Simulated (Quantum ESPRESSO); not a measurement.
# 1T-PtS₂, 1 layer: electron bands

1T-PtS₂, 1 layer, a = 3.573 Å in the plane. The plot shows bands computed with PBE in Quantum ESPRESSO. Dots are the computed points. Zero is the top of the valence band.

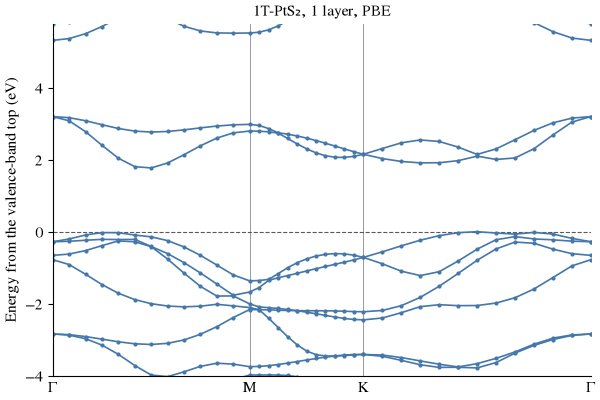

## Questions

1. Where on the path is the highest filled state?
2. Where does the lowest empty state lie?
3. Is the gap on this path direct, and how large is it?

## Answers

1. Between K and Γ (about 50 % of the way from K).
2. Between Γ and M (about 50 % of the way from Γ).
3. Indirect, 1.77 eV; the smallest vertical gap is 1.90 eV.

PBE as a rule gives too small a gap, so the measured one is probably larger. Spin–orbit coupling is left out.

Measured cost of this study's runs, whether or not they are used above (Quantum ESPRESSO's pw.x, PBE, PtS2, 3 atoms, cutoff 40 Ry), all on 4 MPI ranks of AMD EPYC 9R14 (Zen 4), shared host:

| run | k-mesh | wall time |
| --- | --- | --- |
| SCF | 12×12×1 | 10 s |
| bands at fixed density | – | 12 s |

Each time is that of one step. Some steps read the files of earlier runs, which need not all be listed here.

[This study's Quantum ESPRESSO runs used version 7.5.]
